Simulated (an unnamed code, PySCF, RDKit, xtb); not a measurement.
# Isomers of C2H10B2N2, a sample narrowed down, part 2 of 2

A sample of isomers of C2H10B2N2 is drawn. Aim: find which of them has the lowest free energy at 298.15 K, then its properties. The sample is small against all isomers, and the most stable one of this formula need not be in it.

xtb, the unnamed code and PySCF; isolated molecules. The steps go on from the part before.

## Step 11: c429c at CCSD(T)/def2-SVP

input.yaml reads:

```yaml
basis:
  gaussian:
    orbitals: def2-SVP
crystal:
  periodic: [false, false, false]
  atoms:
    - {symbol: C, position_ang: [1.299325, -1.681386, -1.295440]}
    - {symbol: C, position_ang: [0.539069, -2.894205, -0.731172]}
    - {symbol: B, position_ang: [1.599482, 0.583028, 1.964614]}
    - {symbol: B, position_ang: [2.029230, -0.823216, -0.175518]}
    - {symbol: "N", position_ang: [1.210286, -0.176488, 0.853904]}
    - {symbol: "N", position_ang: [3.423904, -0.691194, -0.150269]}
    - {symbol: H, position_ang: [0.764151, 1.040475, 2.708656]}
    - {symbol: H, position_ang: [2.774275, 0.780888, 2.180615]}
    - {symbol: H, position_ang: [0.209044, -0.306517, 0.734377]}
    - {symbol: H, position_ang: [4.022159, -1.130679, -0.836516]}
    - {symbol: H, position_ang: [3.917152, -0.156912, 0.554732]}
    - {symbol: H, position_ang: [2.019936, -2.020340, -2.059971]}
    - {symbol: H, position_ang: [0.585995, -1.023771, -1.828889]}
    - {symbol: H, position_ang: [0.001560, -3.450143, -1.516684]}
    - {symbol: H, position_ang: [-0.207713, -2.594947, 0.023419]}
    - {symbol: H, position_ang: [1.225390, -3.601417, -0.236952]}
correlation:
  method: ccsd_t
  frozen_orbitals: {H: 0, C: 1, "N": 1, B: 1}
```

The run is started by

```console
$ dft run input.yaml --threads 4 --pin off --max-ram 7830MiB --events-out events.jsonl --progress --plain --runs-dir runs
```

The program printed (excerpt; [...] marks lines left out):

```text
Warning: RAYON_NUM_THREADS=4 ignored (pool sized by the plan → 4); use --threads N
Functional definition: HF
  name "HF"
[...]
1386 factors; integrals over basis functions are off by at most 1.3e-3 eV
[...]
mean field -6524.76926763 eV, -239.7808479380 hartree, gradient 5.3e-6 eV, S^2 0.000000; 0 other end points of the search recorded, 0 dependent functions left out
6 core orbitals not correlated: weight in the atoms' cores, before any rotation towards them, 1.000 or more for the frozen orbitals, at most 0.000 for the correlated occupied ones
reference -6524.76926763 eV, -239.7808479380 hartree; 17, 17 occupied and 111, 111 virtual orbitals, 1386 factors
second order -21.67943633 eV of doubles, -0.00000000 eV of singles
cycle   1  -22.84694299 eV  change    -1.2e0 eV  update   1.0e-1
[...]
cycle   9  -23.54715774 eV  change   -4.9e-6 eV  update   2.3e-5
perturbative correction -0.69419338 eV, -0.0255111362 hartree
Total energy: -6549.01061876 eV, -240.6717011605 hartree
```

It took 18 s on 4 threads of Arm Neoverse V1, shared host; peak memory 1 GiB.

## Step 12: Free energies and the winner

Energies in kcal/mol from c209c; G adds the thermal terms to the CCSD(T)/def2-SVP + MP2/def2-TZVPP - MP2/def2-SVP energy. The columns left of the relaxed level are at the tight-binding geometries.

```
label    SMILES     spin  GFN2-xTB  HF/STO-3G  r2SCAN-D4/def2-SVP  B3LYP-D3(BJ)/def2-SVP  HF/def2-SVP  MP2/def2-SVP  CCSD(T)/def2-SVP + MP2/def2-TZVPP - MP2/def2-SVP     G  share at equilibrium     T1
c209c  CB(C)NBN  singlet       0.0        0.0                 0.0                    0.0          0.0           0.0                                               0.0   0.0               100.0 %  0.012
c429c  BNB(N)CC  singlet       0.0       10.7                14.0                   12.3         12.3          11.8                                              12.3  13.1               < 0.1 %  0.013
c916b  BNB(C)NC  singlet      -0.3       12.4                18.8                   16.8         17.4          17.7                                              18.4  18.1               < 0.1 %  0.013
```

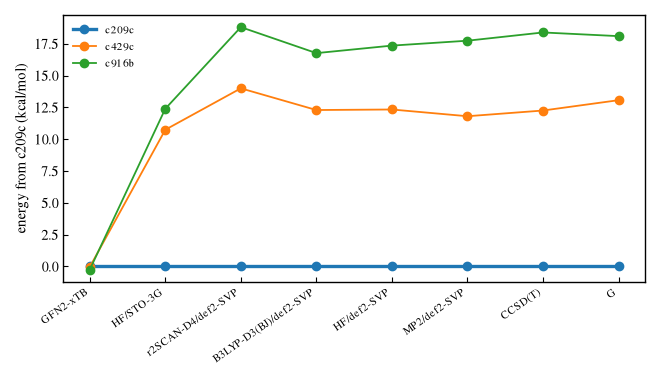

The finalists at each level, measured from c209c.

Lowest found: c209c, `CB(C)NBN`, a singlet. Bond lengths: C1–B3 1.584 Å, C2–B3 1.586 Å, B3–N5 1.425 Å, B4–N5 1.440 Å, B4–N6 1.406 Å, C1–H7 1.103 Å, C1–H8 1.105 Å, C1–H9 1.105 Å, C2–H10 1.103 Å, C2–H11 1.101 Å, C2–H12 1.104 Å, N5–H13 1.019 Å, B4–H14 1.206 Å, N6–H15 1.014 Å, N6–H16 1.011 Å. Some angles: C1–B3–C2 119.9°, C1–B3–N5 119.2°, C2–B3–N5 120.9°, B3–N5–B4 129.6°, N5–B4–N6 121.8°, B3–C1–H7 115.2°, B3–C1–H8 110.1°, B3–C1–H9 109.8°, B3–C2–H10 111.8°, B3–C2–H11 112.7°.

```xyz
16

C     0.1121   -0.4269   -0.8704
C     0.0198    0.7755    1.5938
B     0.4174   -0.4610    0.6837
B     1.4119   -1.8817    2.6102
N     1.0433   -1.6120    1.2448
N     2.0244   -3.0896    2.9869
H     0.3931   -1.3387   -1.4239
H    -0.9633   -0.2397   -1.0428
H     0.6350    0.4287   -1.3357
H     0.8760    1.1405    2.1854
H    -0.3799    1.6210    1.0125
H    -0.7507    0.4822    2.3286
H     1.2519   -2.3507    0.5751
H     1.1951   -1.0602    3.4659
H     2.2493   -3.8425    2.3462
H     2.2853   -3.2849    3.9442
```

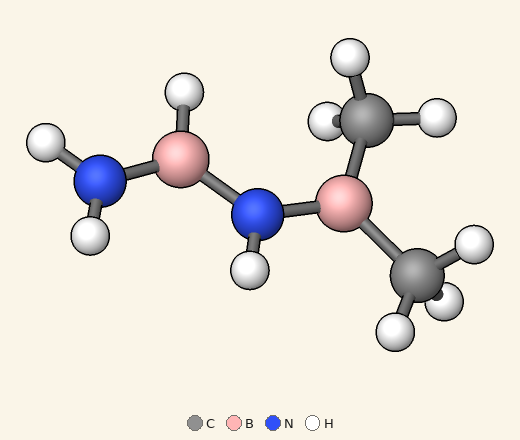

The lowest structure found, seen from a chosen angle (carbon grey, boron pink, nitrogen blue, hydrogen white).

## Step 13: Density, orbitals and dipole (PBE0/def2-SVPD)

input.yaml reads:

```yaml
crystal:
  periodic: [false, false, false]
  atoms:
    - {symbol: C, position_ang: [0.112055, -0.426899, -0.870433]}
    - {symbol: C, position_ang: [0.019801, 0.775546, 1.593767]}
    - {symbol: B, position_ang: [0.417425, -0.460957, 0.683685]}
    - {symbol: B, position_ang: [1.411868, -1.881744, 2.610247]}
    - {symbol: N, position_ang: [1.043350, -1.611988, 1.244803]}
    - {symbol: "N", position_ang: [2.024351, -3.089567, 2.986870]}
    - {symbol: H, position_ang: [0.393080, -1.338688, -1.423871]}
    - {symbol: H, position_ang: [-0.963334, -0.239652, -1.042813]}
    - {symbol: H, position_ang: [0.635013, 0.428681, -1.335693]}
    - {symbol: H, position_ang: [0.875968, 1.140516, 2.185372]}
    - {symbol: H, position_ang: [-0.379888, 1.620963, 1.012503]}
    - {symbol: H, position_ang: [-0.750748, 0.482179, 2.328627]}
    - {symbol: H, position_ang: [1.251895, -2.350744, 0.575122]}
    - {symbol: H, position_ang: [1.195081, -1.060212, 3.465860]}
    - {symbol: H, position_ang: [2.249336, -3.842454, 2.346191]}
    - {symbol: H, position_ang: [2.285252, -3.284946, 3.944197]}
basis:
  gaussian:
    orbitals: def2-SVPD
hamiltonian:
  xc: pbe0
output: {forces: true, orbitals: {seedname: orbitals}}
```

The run is started by

```console
$ dft run input.yaml --threads 4 --pin off --max-ram 7830MiB --events-out events.jsonl --progress --plain --runs-dir runs
```

The program printed (excerpt; [...] marks lines left out):

```text
Warning: RAYON_NUM_THREADS=4 ignored (pool sized by the plan → 4); use --threads N
Functional definition: PBE0
  name "PBE0"
[...]
1646 factors; their error is unknown
[...]
mean field -6561.26942863 eV, -241.1222041138 hartree, gradient 3.1e-5 eV, S^2 0.000000; 0 other end points of the search recorded, 0 dependent functions left out
[...]
reference -6561.26947202 eV, -241.1222057085 hartree; 23, 23 occupied and 177, 177 virtual orbitals, 1646 factors
[...]
Atom 11 at    -0.750748     0.482179     2.328627 Å, force     0.050901     0.023063    -0.042691 eV/Å
Atom 12 at     1.251895    -2.350744     0.575122 Å, force    -0.028931     0.105877     0.097384 eV/Å
Atom 13 at     1.195081    -1.060212     3.465860 Å, force     0.004408    -0.014127    -0.022273 eV/Å
Atom 14 at     2.249336    -3.842454     2.346191 Å, force    -0.043993     0.136998     0.106171 eV/Å
Atom 15 at     2.285252    -3.284946     3.944197 Å, force    -0.048800     0.036903    -0.177312 eV/Å
Dipole moment:     0.185865    -0.413530     0.012700 e Å
```

It took 4.2 s on 4 threads of Arm Neoverse V1, shared host; peak memory 0.55 GiB.

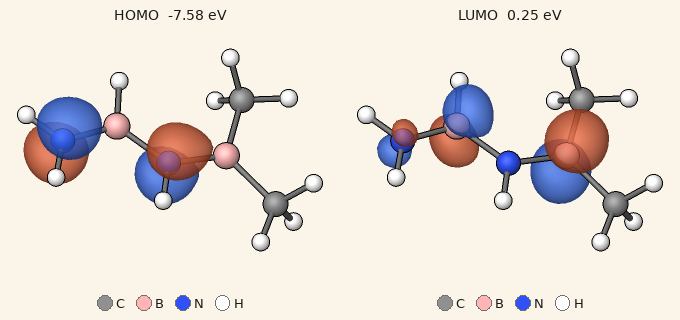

Frontier orbitals of this run, surfaces at ±0.2 Å^-3/2.

## Step 14: Electronic excitations (TD-PBE0/def2-SVPD)

An in-house driver calls PySCF's response routines at TD-PBE0/def2-SVPD; it has no typed input.

The program printed:

```text
coarse grid: 12672 points
cycle   1  E = -241.0126890867  dE =  3.137e-01  |g| = 5.713e-01  |ddm| = 7.769e+00
cycle   2  E = -240.9873376926  dE =  2.535e-02  |g| = 6.689e-01  |ddm| = 2.436e+00
cycle   3  E = -241.0969677476  dE = -1.096e-01  |g| = 5.654e-02  |ddm| = 1.124e+00
cycle   4  E = -241.0975607650  dE = -5.930e-04  |g| = 2.659e-02  |ddm| = 1.220e-01
cycle   5  E = -241.0977218742  dE = -1.611e-04  |g| = 4.850e-03  |ddm| = 3.623e-02
cycle   6  E = -241.0977275474  dE = -5.673e-06  |g| = 1.570e-03  |ddm| = 1.226e-02
final grid: 120536 points
cycle   7  E = -241.1222392712  dE = -3.227e-05  |g| = 9.629e-03  |ddm| = 1.891e-01
cycle   8  E = -241.1222277608  dE =  1.151e-05  |g| = 1.213e-02  |ddm| = 3.435e-02
cycle   9  E = -241.1222611855  dE = -3.342e-05  |g| = 8.416e-04  |ddm| = 1.388e-02
cycle  10  E = -241.1222613567  dE = -1.713e-07  |g| = 1.460e-04  |ddm| = 1.371e-03
cycle  11  E = -241.1222613614  dE = -4.622e-09  |g| = 5.696e-05  |ddm| = 3.861e-04
cycle  12  E = -241.1222613621  dE = -7.421e-10  |g| = 1.491e-05  |ddm| = 1.185e-04
converged SCF energy = -241.1222613621

Static polarisability (au): isotropic 72.588, principal 54.556 71.913 91.294

Singlet excitations
state   eV       nm        f      main configurations
  1   6.6343    186.9   0.00740   H->L+1 0.92
  2   6.8835    180.1   0.43688   H->L 0.93
  3   6.9234    179.1   0.00088   H-1->L 0.94
  4   7.3277    169.2   0.01861   H->L+2 0.88
  5   7.6226    162.7   0.04065   H-1->L+1 0.86, H-1->L+2 0.12
  6   7.8053    158.8   0.00165   H->L+3 0.89
  7   8.2020    151.2   0.01869   H-1->L+2 0.84, H-1->L+1 0.11
  8   8.2434    150.4   0.00831   H-3->L 0.89

Triplet excitations (Tamm-Dancoff, eV): 5.8198 6.4314 6.4338
```

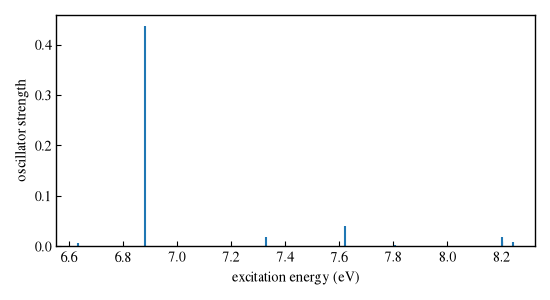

Vertical excitations as sticks.

The roots found:

```
excited state  energy (eV)  strength
            1        6.634    0.0074
            2        6.883    0.4369
            3        6.923    0.0009
            4        7.328    0.0186
            5        7.623    0.0406
            6        7.805    0.0016
            7        8.202    0.0187
            8        8.243    0.0083
```

## Step 15: NMR shieldings (GIAO PBE0/pcSseg-1)

An in-house driver calls PySCF's response routines at GIAO PBE0/pcSseg-1; it has no typed input.

The program printed:

```text
coarse grid: 12672 points
cycle   1  E = -241.1372339716  dE =  3.659e-01  |g| = 5.879e-01  |ddm| = 3.257e+00
cycle   2  E = -241.1164565414  dE =  2.078e-02  |g| = 6.765e-01  |ddm| = 9.973e-01
cycle   3  E = -241.2240467455  dE = -1.076e-01  |g| = 5.760e-02  |ddm| = 5.316e-01
cycle   4  E = -241.2246492982  dE = -6.026e-04  |g| = 2.609e-02  |ddm| = 5.284e-02
cycle   5  E = -241.2247948086  dE = -1.455e-04  |g| = 5.454e-03  |ddm| = 1.858e-02
cycle   6  E = -241.2248018624  dE = -7.054e-06  |g| = 1.563e-03  |ddm| = 5.079e-03
final grid: 120536 points
cycle   7  E = -241.2497340967  dE = -3.091e-05  |g| = 9.983e-03  |ddm| = 2.411e-02
cycle   8  E = -241.2497228966  dE =  1.120e-05  |g| = 1.249e-02  |ddm| = 1.470e-02
cycle   9  E = -241.2497566155  dE = -3.372e-05  |g| = 8.547e-04  |ddm| = 7.706e-03
cycle  10  E = -241.2497567886  dE = -1.732e-07  |g| = 1.615e-04  |ddm| = 7.028e-04
cycle  11  E = -241.2497567940  dE = -5.335e-09  |g| = 5.907e-05  |ddm| = 1.469e-04
cycle  12  E = -241.2497567947  dE = -7.408e-10  |g| = 1.612e-05  |ddm| = 4.490e-05
converged SCF energy = -241.2497567947

GIAO shielding tensors (ppm)
atom      isotropic    diamagn.    paramagn.     s11        s22        s33       span
  0 C      171.881     254.840     -82.959    161.676    162.110    191.856     30.180
  1 C      179.936     253.401     -73.465    172.336    180.974    186.498     14.162
  2 B       47.111     192.214    -145.102      1.595     28.147    111.592    109.997
  3 B       73.664     195.470    -121.805     42.152     66.811    112.029     69.877
  4 N      110.787     321.297    -210.510      2.913    136.042    193.405    190.491
  5 N      181.874     314.502    -132.628    111.428    205.390    228.806    117.378
  6 H       31.251      32.761      -1.510     27.252     29.786     36.715      9.463
  7 H       30.501      32.490      -1.988     26.984     28.996     35.523      8.538
  8 H       30.513      32.222      -1.709     27.045     28.887     35.607      8.561
  9 H       30.606      31.064      -0.458     26.166     29.524     36.127      9.961
 10 H       30.935      32.738      -1.803     26.847     29.908     36.048      9.200
 11 H       30.736      31.121      -0.386     26.566     29.268     36.372      9.806
 12 H       26.484      34.579      -8.095     22.142     28.184     29.126      6.984
 13 H       26.717      30.209      -3.492     23.975     26.478     29.697      5.722
 14 H       28.639      29.326      -0.687     23.342     26.344     36.232     12.890
 15 H       28.233      25.629       2.603     22.838     25.317     36.544     13.706
```

Isotropic shieldings, averaged over atoms that the bond graph makes equivalent (absolute, not shifts):

```
                    atoms  shielding (ppm)
                   C1, C2            175.9
                       B3             47.1
                       B4             73.7
                       N5            110.8
                       N6            181.9
H7, H8, H9, H10, H11, H12            30.76
                      H13            26.48
                      H14            26.72
                 H15, H16            28.44
```

## Step 16: The cation at the same geometry (PBE0/def2-SVPD)

input.yaml reads:

```yaml
crystal:
  periodic: [false, false, false]
  atoms:
    - symbol: C
      position_ang: [0.112055, -0.426899, -0.870433]
    - symbol: C
      position_ang: [0.019801, 0.775546, 1.593767]
    - symbol: B
      position_ang: [0.417425, -0.460957, 0.683685]
    - symbol: B
      position_ang: [1.411868, -1.881744, 2.610247]
    - symbol: N
      position_ang: [1.043350, -1.611988, 1.244803]
    - symbol: N
      position_ang: [2.024351, -3.089567, 2.986870]
    - symbol: H
      position_ang: [0.393080, -1.338688, -1.423871]
    - symbol: H
      position_ang: [-0.963334, -0.239652, -1.042813]
    - symbol: H
      position_ang: [0.635013, 0.428681, -1.335693]
    - symbol: H
      position_ang: [0.875968, 1.140516, 2.185372]
    - symbol: H
      position_ang: [-0.379888, 1.620963, 1.012503]
    - symbol: H
      position_ang: [-0.750748, 0.482179, 2.328627]
    - symbol: H
      position_ang: [1.251895, -2.350744, 0.575122]
    - symbol: H
      position_ang: [1.195081, -1.060212, 3.465860]
    - symbol: H
      position_ang: [2.249336, -3.842454, 2.346191]
    - symbol: H
      position_ang: [2.285252, -3.284946, 3.944197]
basis:
  gaussian:
    orbitals: def2-SVPD
total_charge: 1
magnetization:
  spin_polarized: true
  initial_magnetization: 1
hamiltonian:
  xc: pbe0
```

The run is started by

```console
$ dft run input.yaml --threads 4 --pin off --max-ram 7830MiB --events-out events.jsonl --progress --plain --runs-dir runs
```

The program printed (excerpt; [...] marks lines left out):

```text
Warning: RAYON_NUM_THREADS=4 ignored (pool sized by the plan → 4); use --threads N
[... 2 set-up lines as earlier in the session ...]
[...]
1646 factors; their error is unknown
[...]
mean field -6551.72452110 eV, -240.7714352322 hartree, gradient 8.8e-6 eV, S^2 0.773550; 3 other end points of the search recorded, 0 dependent functions left out
reference -6551.72456135 eV, -240.7714367111 hartree; 23, 22 occupied and 177, 178 virtual orbitals, 1646 factors
Total energy: -6551.72456135 eV, -240.7714367111 hartree
```

Run time: 17 s. Hardware: 4 threads of Arm Neoverse V1, shared host; peak memory 0.94 GiB.

Difference from the parent: 9.54 eV.

## Step 17: The anion at the same geometry (PBE0/def2-SVPD)

input.yaml reads:

```yaml
crystal:
  periodic: [false, false, false]
  atoms:
    - {symbol: C, position_ang: [0.112055, -0.426899, -0.870433]}
    - {symbol: C, position_ang: [0.019801, 0.775546, 1.593767]}
    - {symbol: B, position_ang: [0.417425, -0.460957, 0.683685]}
    - {symbol: B, position_ang: [1.411868, -1.881744, 2.610247]}
    - {symbol: "N", position_ang: [1.043350, -1.611988, 1.244803]}
    - {symbol: N, position_ang: [2.024351, -3.089567, 2.986870]}
    - {symbol: H, position_ang: [0.393080, -1.338688, -1.423871]}
    - {symbol: H, position_ang: [-0.963334, -0.239652, -1.042813]}
    - {symbol: H, position_ang: [0.635013, 0.428681, -1.335693]}
    - {symbol: H, position_ang: [0.875968, 1.140516, 2.185372]}
    - {symbol: H, position_ang: [-0.379888, 1.620963, 1.012503]}
    - {symbol: H, position_ang: [-0.750748, 0.482179, 2.328627]}
    - {symbol: H, position_ang: [1.251895, -2.350744, 0.575122]}
    - {symbol: H, position_ang: [1.195081, -1.060212, 3.465860]}
    - {symbol: H, position_ang: [2.249336, -3.842454, 2.346191]}
    - {symbol: H, position_ang: [2.285252, -3.284946, 3.944197]}
basis:
  gaussian:
    orbitals: def2-SVPD
total_charge: -1
magnetization:
  spin_polarized: true
  initial_magnetization: 1
hamiltonian:
  xc: {name: PBE0}
scf:
  lower_state_search: off
```

The run is started by

```console
$ dft run input.yaml --threads 4 --pin off --max-ram 7830MiB --events-out events.jsonl --progress --plain --runs-dir runs
```

The program printed (excerpt; [...] marks lines left out):

```text
Warning: RAYON_NUM_THREADS=4 ignored (pool sized by the plan → 4); use --threads N
[... 2 set-up lines as earlier in the session ...]
[...]
1646 factors; their error is unknown
[...]
a density is far from that of the atoms, so the factors are made again for it
2039 factors; integrals over basis functions are off by at most 1.1e-3 eV
mean field -6560.08025783 eV, -241.0785028930 hartree, gradient 2.5e-6 eV, S^2 0.750141; 0 other end points of the search recorded, 0 dependent functions left out
reference -6560.08030654 eV, -241.0785046832 hartree; 24, 23 occupied and 176, 177 virtual orbitals, 2039 factors
Total energy: -6560.08030654 eV, -241.0785046832 hartree
Checks for a lower state left out: stability, starts, cluster_reference, orbital_swaps, neighbouring_geometries, increment
```

It took 9 s on 4 threads of Arm Neoverse V1, shared host; peak memory 0.65 GiB.

Parent less the species with the added electron: -1.19 eV. The extra electron isn't bound at this geometry, so the number measures the basis, not the molecule.

## Step 18: The triplet at the same geometry (PBE0/def2-SVPD)

Changes to input.yaml since step 17:

```diff
@@ -7,4 +7,4 @@
     - {symbol: B, position_ang: [1.411868, -1.881744, 2.610247]}
-    - {symbol: "N", position_ang: [1.043350, -1.611988, 1.244803]}
-    - {symbol: N, position_ang: [2.024351, -3.089567, 2.986870]}
+    - {symbol: N, position_ang: [1.043350, -1.611988, 1.244803]}
+    - {symbol: "N", position_ang: [2.024351, -3.089567, 2.986870]}
     - {symbol: H, position_ang: [0.393080, -1.338688, -1.423871]}
@@ -22,9 +22,6 @@
     orbitals: def2-SVPD
-total_charge: -1
 magnetization:
   spin_polarized: true
-  initial_magnetization: 1
+  initial_magnetization: 2
 hamiltonian:
-  xc: {name: PBE0}
-scf:
-  lower_state_search: off
+  xc: pbe0
```

The run is started by

```console
$ dft run input.yaml --threads 4 --pin off --max-ram 7830MiB --events-out events.jsonl --progress --plain --runs-dir runs
```

The program printed (excerpt; [...] marks lines left out):

```text
Warning: RAYON_NUM_THREADS=4 ignored (pool sized by the plan → 4); use --threads N
[... 2 set-up lines as earlier in the session ...]
[...]
1646 factors; their error is unknown
[...]
mean field -6555.31499040 eV, -240.9033825451 hartree, gradient 1.0e-5 eV, S^2 2.009622; 8 other end points of the search recorded, 0 dependent functions left out
reference -6555.31503427 eV, -240.9033841574 hartree; 24, 22 occupied and 176, 178 virtual orbitals, 1646 factors
Total energy: -6555.31503427 eV, -240.9033841574 hartree
```

It took 16 s on 4 threads of Arm Neoverse V1, shared host; peak memory 0.72 GiB.

It lies 5.95 eV above the singlet.

## Step 19: Results

The summary covers parts 1 to 2.

```
                                           quantity                                                                     value
                             lowest structure found                                                         CB(C)NBN, singlet
                                      next finalist                              BNB(N)CC, singlet, 13.1 kcal/mol higher in G
          share at equilibrium, among the finalists                                                                   100.0 %
                                             funnel  30 starts, 21 minima at GFN2-xTB, 14 screening runs, 4 relaxed, 3 ranked
                     dipole moment (PBE0/def2-SVPD)                                                                    2.18 D
                       HOMO energy (PBE0/def2-SVPD)                                                                  -7.58 eV
                       LUMO energy (PBE0/def2-SVPD)                                                                   0.25 eV
                     HOMO–LUMO gap (PBE0/def2-SVPD)                                                                   7.84 eV
              lowest excitation (TD-PBE0/def2-SVPD)                                                       6.63 eV (f = 0.007)
       strongest of the states computed, same level                                                       6.88 eV (f = 0.437)
lowest triplet excitation, same level, Tamm-Dancoff                                                                   5.82 eV
                         vertical ionisation energy                                                                   9.54 eV
                         vertical electron affinity                        -1.19 eV (unbound: the value depends on the basis)
                      vertical triplet less singlet                                                                  +5.95 eV
```

`CB(C)NBN` comes out lowest. The margin of 13.1 kcal/mol over the next finalist is beyond the usual error of the last level; it says nothing of structures that weren't ranked. HF/STO-3G, r2SCAN-D4/def2-SVP, B3LYP-D3(BJ)/def2-SVP, HF/def2-SVP and MP2/def2-SVP already put its bonding pattern lowest among the structures in one piece; GFN2-xTB favours the singlet BNBNCC (c698d, not a finalist). 3 minima inside the window were never screened. The search is not exhaustive (a finite list of starts, one conformer a finalist), so a lower isomer can't be ruled out. Only 8 drawn patterns were tried, so whole families of isomers are missing, and the result ranks this sample alone.
